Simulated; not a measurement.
**What ReS2 monolayer (2H) distorts into**

Wanted: the energy along a soft mode of ReS2 monolayer (2H) and the structure at the end.

Calculated with an electronic-structure code; DFT PBEsol, scalar-relativistic, plane waves, PAW; PAW set soft_1.

## 1. Starting point

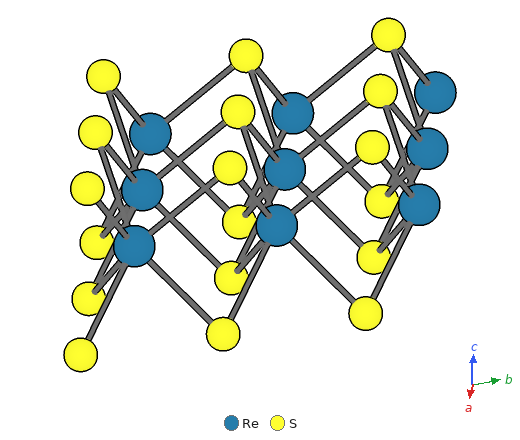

The cell as given, slightly off an axis (rhenium blue, sulfur yellow). 3×3×1 cells are drawn.

The cell holds 3 atoms: 1 Re and 2 S. Its edges and angles: a = 3.002 Å, b = 3.002 Å, c = 30.000 Å, α = 90.0°, β = 90.0°, γ = 120.0°. Vacuum lies along c.

## 2. The dispersion

The cell comes from relaxations at this level that are not shown. Stability and thermal properties need the whole zone. Linear response on a 6×6×1 q mesh gives force constants as far as a supercell of that size would.

Contents of input.yaml:

```yaml
crystal:
  lattice:
    - [3.0023789266, 0.0, 0.0]
    - [-1.5011894633, 2.6001364222, 0.0]
    - [0.0, 0.0, 30.0]
  atoms:
    - { symbol: Re, position: [0.3333333333, 0.6666666667, 0.3333333333] }
    - { symbol: S, position: [0.6666666667, 0.3333333333, 0.3888524246] }
    - { symbol: S, position: [0.6666666667, 0.3333333333, 0.2778142421] }
  periodic: [true, true, false]
kpoints:
  mp_grid: { grid: [18, 18, 1] }
hamiltonian:
  xc: pbesol
  pseudopotentials: { kind: paw, paw: { folder: soft_1 }, xc_functional: pbe }
scf:
  occupations: { method: methfessel_paxton, width: 0.2 }
output:
  eigenvalues: true
phonons:
  method: dfpt
  qmesh: [6, 6, 1]
  temperatures: { t_max: 1000, t_step: 50 }
  qpath:
    path:
      - [0.0, 0.0, 0.0]
      - [0.5, 0.0, 0.0]
      - [0.33333333, 0.33333333, 0.0]
      - [0.0, 0.0, 0.0]
    npoints: 10
```

Started as:

```
$ dft run input.yaml --threads 4 --pin off --max-ram 16384MiB --backend cpu --events-out ev --progress --plain --runs-dir out
```

Numbers of over 12 decimals in the logs are rounded to 6 here.

Log:

```text
Engine: dft, aarch64-unknown-linux-gnu
Pseudopotentials: kind: paw
Pseudopotential: Re, paw, valence charge 15, recommended cutoff 420 eV (normal), soft_1/Re.paw
Pseudopotential: S, paw, valence charge 6, recommended cutoff 420 eV (normal), soft_1/S.paw
Functional definition: PBEsol
  exchange = pbesol_x
  correlation = pbesol_c
Crystal: 3 atoms, lattice volume = 234.198 Å³
Basis set: ecut = 420 eV, 4409 PW (Γ), exchange–correlation on 48×48×432 points (8 copies of the dense FFT grid, shifted against one another)
Bands: 18, of which v1, the nominal top of the filled ones, is band 14 counted from 1 (13 counted from 0)
Symmetry: 12 space group operations
k-points: 37 of 324 (time reversal used)
Non-local potential: Re, projectors of the file, l = 0: 3, l = 1: 2, l = 2: 2, l = 3: 1
Non-local potential: S, projectors of the file, l = 0: 2, l = 1: 2, l = 2: 1
PAW form: soft (Blöchl's): semilocal exchange-correlation on the pseudo side does not see the compensation charge
PAW frozen core: Re, regenerated for the run's functional, and the local potential with it (the file was generated under x = pbe(κ = 0.804, μ = 0.219515), c = pbe(β = 0.066725))
PAW frozen core: S, regenerated for the run's functional, and the local potential with it (the file was generated under x = pbe(κ = 0.804, μ = 0.219515), c = pbe(β = 0.066725))
PAW one-centre angular grid: Re, 590 points (default); XC on 64 Gauss nodes
PAW one-centre angular grid: S, 110 points (default); XC on 64 Gauss nodes
Initial density: superposition of atomic densities (neutral atoms: chi_scale 0, normalization atom)
Initial wavefunctions: pseudopotential atomic-orbital guess
Functional: x = pbesol(κ = 0.804, μ = 0.123457), c = pbesol(β = 0.046)
SCF iter   1: F=—  HF=-12509.409251 eV  |F-HF|=—  |Δ(HF+E_count)|=         —  Δρ=1.91e-2  dr2=8.80e-1  ethr=3.10e-3  ⟨swp⟩=16.9  Hψ=7713  notcnv=0
preconditioner: auto → LDOS  [metal: Δε(μ)=0.086 eV  Ē_g=9.191 eV  σ=0.200 eV  W_gap=0.34  n_scr=18 (ndim 8)  ℏωp=10.6 eV  f_vac=0.755  D(μ)=1.80/eV (n_scr^D=10)  β→1.0]
SCF iter   2: F=—  HF=-12509.234152 eV  |F-HF|=—  |Δ(HF+E_count)|=   1.75e-1  S|Δr|=    0.00e0  Δρ=1.08e-2  dr2=3.64e-1  ethr=3.10e-3  ⟨swp⟩=4.9  Hψ=2347  notcnv=0  defer=1
SCF iter   3: F=—  HF=-12509.120290 eV  |F-HF|=—  |Δ(HF+E_count)|=   1.14e-1  S|Δr|=    0.00e0  Δρ=1.61e-3  dr2=1.06e-2  ethr=1.35e-3  ⟨swp⟩=3.9  Hψ=1944  notcnv=0  defer=1
SCF iter   4: F=—  HF=-12509.117183 eV  |F-HF|=—  |Δ(HF+E_count)|=   3.11e-3  S|Δr|=    0.00e0  Δρ=3.23e-4  dr2=3.18e-4  ethr=3.92e-5  ⟨swp⟩=3.8  Hψ=1691  notcnv=0  defer=1
SCF iter   5: F=—  HF=-12509.117272 eV  |F-HF|=—  |Δ(HF+E_count)|=   8.89e-5  S|Δr|=    0.00e0  Δρ=1.05e-4  dr2=2.21e-5  ethr=1.18e-6  ⟨swp⟩=3.3  Hψ=1617  notcnv=0  defer=1
SCF iter   6: F=—  HF=-12509.117273 eV  |F-HF|=—  |Δ(HF+E_count)|=   6.95e-7  S|Δr|=    0.00e0  Δρ=2.24e-5  dr2=1.01e-6  ethr=8.19e-8  ⟨swp⟩=3.8  Hψ=1629  notcnv=0  defer=1
SCF iter   7: F=—  HF=-12509.117377 eV  |F-HF|=—  |Δ(HF+E_count)|=   1.04e-4  S|Δr|=    0.00e0  Δρ=3.97e-6  dr2=6.84e-8  ethr=3.73e-9  ⟨swp⟩=4.0  Hψ=1765  notcnv=0  defer=1
SCF iter   8: F=—  HF=-12509.117377 eV  |F-HF|=—  |Δ(HF+E_count)|=   8.34e-8  S|Δr|=    0.00e0  Δρ=1.13e-6  dr2=3.53e-9  ethr=2.53e-10  ⟨swp⟩=3.5  Hψ=1281  notcnv=0  defer=1
SCF iter   9: F=—  HF=-12509.117377 eV  |F-HF|=—  |Δ(HF+E_count)|=   1.78e-8  S|Δr|=    0.00e0  Δρ=2.54e-7  dr2=2.38e-10  ethr=1.31e-11  ⟨swp⟩=4.0  Hψ=1806  notcnv=0  defer=1
SCF iter  10: F=-12509.117377 eV  HF=-12509.117377 eV  |F-HF|=1.09e-10  |Δ(HF+E_count)|=   4.19e-9  S|Δr|=    0.00e0  Δρ=3.90e-8  dr2=4.44e-12  ethr=1.00e-12  ⟨swp⟩=15.5  Hψ=7297  notcnv=0
SCF 1 converged in 10 iterations: F = -12509.117377 eV  dr2 = 4.44e-12
  greatest PAW one-centre occupation: 0.999 electrons in one spin orbital (limit 2), on the Re atom at site 0 (counted from 0), in its partial waves of l = 0
phonons: the bands overlap, so this run is a metal and interpolates without the dipole-dipole term. If the crystal is really an insulator or semiconductor, its LO-TO splitting is missing
NSCF: frozen V_eff on 37 k-points
WARN: eigensolver did not converge (k=0): 1 band(s) unlocked after 2 eigensolves, warm-restarted (20 sweeps on the last) at ethr=1.28e-12 eV (storage-precision floor; scheduled 1.00e-12 eV) (lowest unlocked band 17, counted from 0; max residual 9.28e-5 eV among the unlocked bands, 9.28e-5 eV over every band; other slots of this pass that fall short are told together in one closing line; warning suppressed until the next SCF loop or pass starts)
WARN: eigensolver did not converge in 17 slots of this pass, the one above among them; of largest residual over every band (k=25): 1 band(s) unlocked (lowest unlocked band 17, counted from 0; max residual 7.57e-4 eV among the unlocked bands, 7.57e-4 eV over every band); of lowest unlocked band (k=0): band 17
NSCF: frozen V_eff on 91 k-points
DFPT response loops at q = (0, 0, 0) (fractional): preconditioner auto → none (partly filled bands, converged f_vac=0.757); β = 0.50; Broyden in place of MSR1
NSCF: frozen V_eff on 342 k-points
DFPT response loops at q = (0, 0.166667, 0) (fractional): mixed as the last ones told, above
NSCF: frozen V_eff on 342 k-points
DFPT response loops at q = (0, 0.333333, 0) (fractional): mixed as the last ones told, above
NSCF: frozen V_eff on 182 k-points
DFPT response loops at q = (0, -0.5, 0) (fractional): mixed as the last ones told, above
NSCF: frozen V_eff on 648 k-points
DFPT response loops at q = (0.166667, 0.166667, 0) (fractional): mixed as the last ones told, above
NSCF: frozen V_eff on 648 k-points
DFPT response loops at q = (0.166667, 0.333333, 0) (fractional): mixed as the last ones told, above
NSCF: frozen V_eff on 342 k-points
DFPT response loops at q = (0.333333, 0.333333, 0) (fractional): mixed as the last ones told, above
SCF converged after 10 iterations
Stability not checked: this state was not tested for a lower state beside it, because cold or Methfessel-Paxton smearing, or corrected tetrahedra, fill the levels in a way that the test cannot read (fill_not_monotonic; see scf.lower_state_search)
Free energy (F): -12509.117377 eV
Harris-Foulkes:  -12509.117377 eV  (|F-HF|=1.09e-10)
Internal energy: -12509.117868 eV  (E = F + TS)
E sigma→0 (E₀):  -12509.117500 eV
Entropy (-TS):   0.000492 eV (0.164 meV/atom)
Fermi energy:    -4.355590 eV
--- Per-component energies (eV) ---
  E_band       = -674.996353
  E_kinetic    = 735.432079
  E_local      = -52827.162321  (includes V_loc(G=0)·N_el)
  E_nonlocal   = 152.869641
  E_hartree    = 25945.910643
  E_xc         = -530.232299
  E_vxc        = -455.220294  (∫ρ·V_xc dr)
  E_paw        = -9760.564836  (= ΣΔE_a)
  E_vpaw       = -172.736928  (= ΣTr[D̂ρ^β])
  E_aug_tail   = 0.000050  (compensation charges beyond the density's cutoff)
  E_ewald      = 23774.271950
  E_core_change = 0.357225  (= ΣΔE_core)
  E_smearing   = 0.000492  (= −TS)
  E_closure    = -0.000000  (closes the sum)
  Σ components = -12509.117377   (vs F -12509.117377, Δ=0.00e0)
--- Band table (eV; the first three rows and the last of 37) ---
  k-point 0: bands = [... 10 lower, -7.5262, -7.4855, -7.4855, -3.1062, -3.1062, -3.0648, -3.0648, -0.7070]
  k-point 1: bands = [... 10 lower, -7.5771, -7.5185, -7.4474, -3.2937, -3.2242, -3.1344, -3.0244, -0.5966]
  k-point 2: bands = [... 10 lower, -7.8197, -7.5144, -7.4299, -3.8094, -3.4501, -3.3174, -2.8162, -0.3523]
  k-point 36: bands = [... 10 lower, -9.7899, -9.0433, -6.6693, -4.3107, -3.9884, -2.8150, -0.8985, -0.0926]
--- Phonons (Γ-DFPT): 4 representative perturbations + reference (Σ response iterations 18) ---
  ASR residual: 4.025e-5 → 0.000e0 eV/Å²; symmetrization residual: 9.335e-6 eV/Å²
  ASR residual per site (eV/Å²): 4.03e-5 1.05e-5 1.05e-5
  Γ frequencies (cm⁻¹): 0.00 0.00 0.00 241.80 258.40 258.40 317.31 317.31 383.02
--- Phonons (arbitrary-q DFPT): 7 irreducible q on the 6×6×1 mesh ---
  q = [0.0000, 0.0000, 0.0000] (star 1, of the zone-centre solve; hermiticity 1.06e-6, symmetrization 3.90e-14): -0.00 -0.00 0.00 241.80 258.40 258.40 317.31 317.31 383.02
  q = [0.0000, 0.1667, 0.0000] (star 6, 6 solved perturbations on 171 of 324 k-point pairs; hermiticity 7.30e-7, symmetrization 1.59e-9): 43.93 64.95 89.87 238.71 264.42 301.93 307.76 313.78 359.79
  q = [0.0000, 0.3333, 0.0000] (star 6, 6 solved perturbations on 171 of 324 k-point pairs; hermiticity 4.34e-7, symmetrization 6.69e-10): -115.39 77.02 122.93 254.91 270.78 292.45 294.82 295.28 334.08
  q = [0.0000, -0.5000, 0.0000] (star 3, 6 solved perturbations on 91 of 324 k-point pairs; hermiticity 3.97e-7, symmetrization 3.28e-9): -221.02 -36.20 156.53 242.28 276.09 285.35 293.52 314.51 346.38
  q = [0.1667, 0.1667, 0.0000] (star 6, 4 solved perturbations in 990 linear systems a pass and spin channel, the states on 324 of 324 k-point pairs; hermiticity 8.47e-7, symmetrization 6.61e-10): -57.54 98.28 102.60 251.57 269.05 279.54 301.83 310.04 328.87
  q = [0.1667, 0.3333, 0.0000] (star 12, 6 solved perturbations on 324 of 324 k-point pairs: no pair is spared here; hermiticity 2.04e-7, symmetrization 6.52e-10): -147.24 82.03 145.79 253.52 283.68 292.65 295.57 313.41 334.36
  q = [0.3333, 0.3333, 0.0000] (star 2, 4 solved perturbations in 470 linear systems a pass and spin channel, the states on 171 of 324 k-point pairs; hermiticity 2.51e-7, symmetrization 5.34e-8): -130.86 69.11 155.06 279.30 283.27 291.93 297.55 312.20 327.60
  sum rule: each row above includes the acoustic sum rule's correction from the zone centre's row sums; it moved no ω² by more than (0.30 cm⁻¹)²
  mesh force constants: q→R imaginary residual 1.25e-18; ASR residual 4.025e-5 → 0.000e0 eV/Å²; symmetrization residual 1.421e-14 eV/Å²
  interpolated dispersion: 31 rows × 9 modes
  density of states and harmonic sums: on the 24×24×1 q-mesh, interpolated from the force constants of a 6×6×1 supercell (no non-analytic term)
  largest difference from the sums on the solved wave vectors: F 6.03e-2 eV, S 7.78e-5 and C_V 1.76e-5 eV/K
  zero-point energy: 0.122115 eV/cell   skipped modes (ω ≤ 0): 49, of them read as no rigid motion or as one in doubt: 46 (7.639e-1 modes/cell left out, lowest -221.02 cm⁻¹)   left out of the sums: 8.55e-2 of the cell's modes: C_V's classical limit lies that fraction below 3 k_B per atom; for a crystal, a wire or a layer, F and S can be off by more, and a phonons.interpolated_qmesh denser along its periods is the remedy for the sampling
```

Elapsed: 16 min, on 4 threads of Arm Neoverse V1, shared host; peak memory 3 GiB; 63 min of CPU time.

Numbers from this step:

| Property | Result |
| --- | --- |
| gap on the k-mesh | 0 eV |
| sum-rule residual before enforcement | 4.03e-5 eV/Å² |
| lowest frequency on the path | -221.0 cm⁻¹ |
| point group | -6m2 |
| highest frequency on the path or at a solved wavevector | 383.0 cm⁻¹ |
| area per atom | 2.602 Å² |
| highest optical mode at the zone centre (no LO-TO term) | 383.0 cm⁻¹ |
| lowest optical zone-centre mode | 241.8 cm⁻¹ |
| lowest mode on the q mesh (acoustic modes at Γ apart) | -221.0 cm⁻¹ |

Frequencies (cm⁻¹) solved at each irreducible wavevector; negative means imaginary. Frequencies by wavevector, by row:

| q in reciprocal lattice units | star | mode 1 | mode 2 | mode 3 | mode 4 | mode 5 | mode 6 | mode 7 | mode 8 | mode 9 |
| --- | --- | --- | --- | --- | --- | --- | --- | --- | --- | --- |
| 0 0 0 | 1 | 0 | 0 | 0 | 241.8 | 258.4 | 258.4 | 317.3 | 317.3 | 383 |
| 0 0.1667 0 | 6 | 43.9 | 65 | 89.9 | 238.7 | 264.4 | 301.9 | 307.8 | 313.8 | 359.8 |
| 0 0.3333 0 | 6 | -115.4 | 77 | 122.9 | 254.9 | 270.8 | 292.4 | 294.8 | 295.3 | 334.1 |
| 0 -0.5 0 | 3 | -221 | -36.2 | 156.5 | 242.3 | 276.1 | 285.4 | 293.5 | 314.5 | 346.4 |
| 0.1667 0.1667 0 | 6 | -57.5 | 98.3 | 102.6 | 251.6 | 269.1 | 279.5 | 301.8 | 310 | 328.9 |
| 0.1667 0.3333 0 | 12 | -147.2 | 82 | 145.8 | 253.5 | 283.7 | 292.6 | 295.6 | 313.4 | 334.4 |
| 0.3333 0.3333 0 | 2 | -130.9 | 69.1 | 155.1 | 279.3 | 283.3 | 291.9 | 297.6 | 312.2 | 327.6 |

Interpolated from a 6×6×1 q mesh. Phonon branches along the path, in cm⁻¹:

| point | branch 1 | branch 2 | branch 3 | branch 4 | branch 5 | branch 6 | branch 7 | branch 8 | branch 9 |
| --- | --- | --- | --- | --- | --- | --- | --- | --- | --- |
| Γ | 0 | 0 | 0 | 242 | 258 | 258 | 317 | 317 | 383 |
| M | -221 | -36 | 156 | 242 | 276 | 285 | 294 | 314 | 346 |
| K | -131 | 69 | 155 | 279 | 283 | 292 | 298 | 312 | 328 |
| Γ | 0 | 0 | 0 | 242 | 258 | 258 | 317 | 317 | 383 |

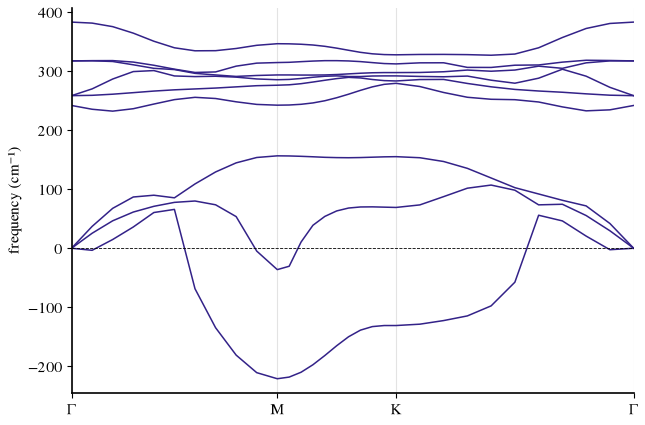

Phonon branches along the path.

Symmetry leaves 7 wavevectors to solve. The lowest mode among them, the acoustic zeros apart, lies at q = (0, -0.5, 0) and is imaginary, 221.0i cm⁻¹, so the energy falls along it.

## 3. The mode frozen in, largest atomic shift 0 Å

The mode followed lies at q = (0.333, 0.333, 0) with frequency 130.9i cm⁻¹, one of the unstable modes though not the softest. At small amplitude the distorted cell has space group no. 189 by a symmetry search on the positions. The undistorted cell that holds it gives the zero of energy on the same k mesh.

System of this step: ReS2 monolayer (2H). The cell holds 9 atoms: 3 Re and 6 S. Cell: a = 5.200 Å, b = 5.200 Å, c = 30.000 Å, α = 90.0°, β = 90.0°, γ = 60.0°. It derives from ReS2. Vacuum lies along c.

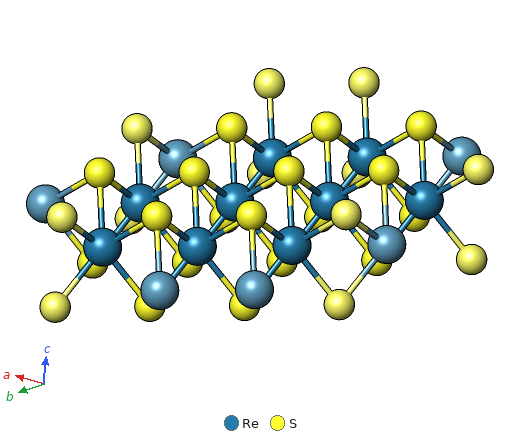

The cell of this step (rhenium blue, sulfur yellow). 1×2×1 cells are drawn. Some periodic images of atoms are drawn too.

Contents of input.yaml:

```yaml
crystal:
  lattice:
    - [0.0, -5.2002728444, 0.0]
    - [-4.5035683899, -2.6001364221, 0.0]
    - [0.0, 0.0, -30.0]
  atoms:
    - { symbol: Re, position: [0.3333333333, 0.6666666667, 0.6666666667] }
    - { symbol: Re, position: [1.0, 0.3333333333, 0.6666666667] }
    - { symbol: Re, position: [0.6666666667, 0.0, 0.6666666667] }
    - { symbol: S, position: [0.6666666667, 0.3333333333, 0.6111475754] }
    - { symbol: S, position: [0.3333333333, 1.0, 0.6111475754] }
    - { symbol: S, position: [0.0, 0.6666666667, 0.6111475754] }
    - { symbol: S, position: [0.6666666667, 0.3333333333, 0.7221857579] }
    - { symbol: S, position: [0.3333333333, 1.0, 0.7221857579] }
    - { symbol: S, position: [0.0, 0.6666666667, 0.7221857579] }
  periodic: [true, true, false]
kpoints:
  mp_grid: { grid: [9, 9, 1] }
hamiltonian:
  xc: pbesol
  pseudopotentials: { kind: paw, paw: { folder: soft_1 }, xc_functional: pbe }
scf:
  occupations: { method: methfessel_paxton, width: 0.2 }
output:
  forces: true
  stress: true
  eigenvalues: true
```

Log:

```text
[...]
Crystal: 9 atoms, lattice volume = 702.594 Å³
Basis set: ecut = 420 eV, 13667 PW (Γ), exchange–correlation on 72×72×432 points (8 copies of the dense FFT grid, shifted against one another)
Bands: 50, of which v1, the nominal top of the filled ones, is band 41 counted from 1 (40 counted from 0)
Symmetry: 36 space group operations
[...]
k-point 0: bands = [... 37 lower, -6.6712, -6.6712, -4.3141, -4.3141, -3.9896, -3.9896, -3.1066, -3.1066, ... 5 higher]
  k-point 1: bands = [... 37 lower, -6.8114, -6.7692, -4.2313, -4.1926, -3.8885, -3.8515, -3.3593, -3.2608, ... 5 higher]
  k-point 2: bands = [... 37 lower, -7.0717, -6.8715, -4.3406, -3.9818, -3.9630, -3.6846, -3.5429, -3.4257, ... 5 higher]
  k-point 11: bands = [... 37 lower, -7.1517, -7.1517, -4.4387, -4.4387, -4.4387, -3.9196, -3.9196, -3.9196, ... 5 higher]
[key lines of the parts left out:]
SCF converged after 8 iterations
Free energy (F): -37527.349243 eV
Fermi energy:    -4.361836 eV
P = ½ c Tr σ = 0.0250 N/m
```

Wall time 12 s (4 threads); peak memory 1.2 GiB.

This run has no spin polarisation although its electron count is odd.

This step gave:

* energy from the undistorted cell: 0 meV/atom

## 4. The mode frozen in, largest atomic shift 0.14 Å

The atoms are moved along the unstable eigenvector, the largest shift by 0.14 Å, with the cell fixed.

input.yaml, the sections that differ from step 3:

```yaml
crystal:
  lattice:
    - [0.0, -5.2002728444, 0.0]
    - [-4.5035683899, -2.6001364221, 0.0]
    - [0.0, 0.0, -30.0]
  atoms:
    - { symbol: Re, position: [0.3333327183, 0.6397453099, 0.6666666667] }
    - { symbol: Re, position: [0.9730790912, 0.3602534326, 0.6666666667] }
    - { symbol: Re, position: [0.6935881905, 2.809e-07, 0.6666666667] }
    - { symbol: S, position: [0.6666665246, 0.3333336023, 0.6088750665] }
    - { symbol: S, position: [0.3333337444, 0.9999995889, 0.6156925531] }
    - { symbol: S, position: [-2.69e-07, 0.6666668088, 0.6088750242] }
    - { symbol: S, position: [0.6666665246, 0.3333336023, 0.7244582669] }
    - { symbol: S, position: [0.3333337444, 0.9999995889, 0.7176407802] }
    - { symbol: S, position: [-2.69e-07, 0.6666668088, 0.7244583092] }
  periodic: [true, true, false]
# kpoints, hamiltonian, scf, output: as in step 3
```

Log:

```text
[...]
k-point 0: bands = [... 37 lower, -6.7180, -6.7180, -4.3137, -4.3137, -3.8952, -3.8952, -3.3120, -2.9683, ... 5 higher]
  k-point 1: bands = [... 37 lower, -6.8490, -6.7812, -4.3693, -4.2227, -3.7998, -3.7541, -3.2248, -3.1280, ... 5 higher]
  k-point 2: bands = [... 37 lower, -7.0796, -6.8378, -4.5867, -4.1681, -3.6000, -3.5490, -3.4465, -3.2953, ... 5 higher]
  k-point 11: bands = [... 37 lower, -6.9478, -6.9478, -4.6217, -4.6217, -4.3196, -3.8165, -3.3639, -3.3639, ... 5 higher]
[key lines of the parts left out:]
SCF converged after 9 iterations
Free energy (F): -37527.483104 eV
Fermi energy:    -4.407777 eV
P = ½ c Tr σ = 1.5207 N/m
```

It took 13 s on 4 threads; peak memory 1.2 GiB.

Numbers from this step:

```yaml
energy_from_the_undistorted_cell: -14.81 meV/atom
```

The energy, extrapolated to zero smearing, is -14.81 meV/atom against the undistorted cell.

## 5. Energy along the mode, all amplitudes (two of the runs are shown above)

An imaginary frequency means negative curvature, so the energy should fall and then rise again as anharmonic terms take over.

This step gave:

```
depth at the lowest point sampled  : 14.81 meV/atom
largest atomic shift at that point : 0.14 Å
```

The energy from the parent by largest shift of an atom, one sign:

| largest shift of an atom, one sign (Å) | energy from the parent (meV/atom) |
| --- | --- |
| 0.000 | 0 |
| 0.040 | -3.85 |
| 0.080 | -10.3 |
| 0.140 | -14.8 |
| 0.220 | -7.25 |
| 0.320 | 44.5 |

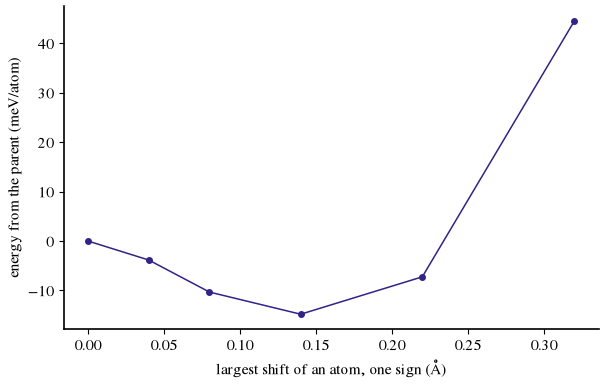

Energy from the parent against largest shift of an atom, one sign.

Displacement at unit largest shift by atom:

| atom | x (Å) | y (Å) | z (Å) | size |
| --- | --- | --- | --- | --- |
| Re1 | 0.87 | 0.50 | 0.00 | 1.00 |
| Re2 | -0.87 | 0.50 | 0.00 | 1.00 |
| Re3 | 0.00 | -1.00 | 0.00 | 1.00 |
| S4 | 0.00 | 0.00 | 0.49 | 0.49 |
| S5 | 0.00 | 0.00 | -0.97 | 0.97 |
| S6 | 0.00 | 0.00 | 0.49 | 0.49 |
| S7 | 0.00 | 0.00 | -0.49 | 0.49 |
| S8 | 0.00 | 0.00 | 0.97 | 0.97 |
| S9 | 0.00 | 0.00 | -0.49 | 0.49 |

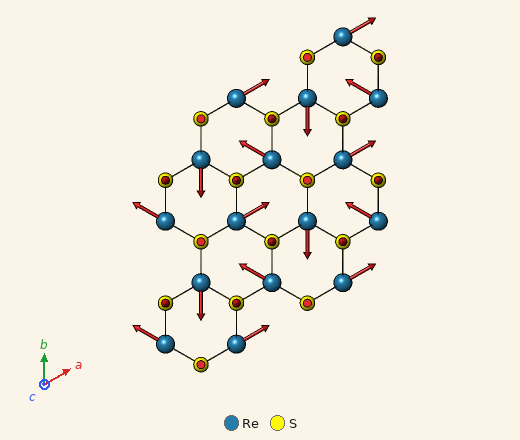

Displacement at unit largest shift as arrows, the longest 1 Å. 2×2×1 cells are drawn. Some periodic images of atoms are drawn too.

The lowest of the steps tried is at 0.14 Å, 14.8 meV/atom below the parent; the bottom of the well need not coincide with a step.

(Continued in part 2 of 3.)

[Logs are printed without paths, hosts, clocks, repeated set-up lines and the standing remarks that a program may print on its own settings, such as how far it seeks lower states.]

[Hosts, paths, dates, database ids (printed as entryN), source tags and the programs' standing remarks are cut or masked in the printed files.]
